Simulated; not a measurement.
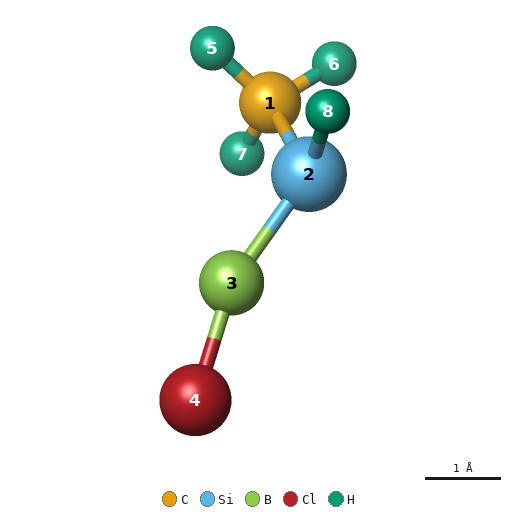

The view is orthographic, and the bar gives the scale. The geometry was computed by an optimisation with PBE0-D4/def2-TZVP. No frequency run is at hand to confirm it as a minimum.

Give an XYZ file in the frame of the picture: x to the right, y up, z towards the viewer, origin at the mean of the atomic positions.

```xyz
8
CH4BClSi
C    0.06   0.87  -0.96
Si   0.59  -0.09   0.57
B   -0.45  -1.56   1.06
Cl  -0.94  -3.13   1.39
H   -0.71   1.60  -0.73
H    0.93   1.39  -1.38
H   -0.31   0.18  -1.72
H    0.84   0.75   1.77
```

Time and hardware: the PBE0-D4/def2-TZVP run behind this (8 atoms in its input) needed 21 s of wall time on 2 threads of Intel Xeon 6975P-C. The host was shared, so the time is rough. The program was a development build.
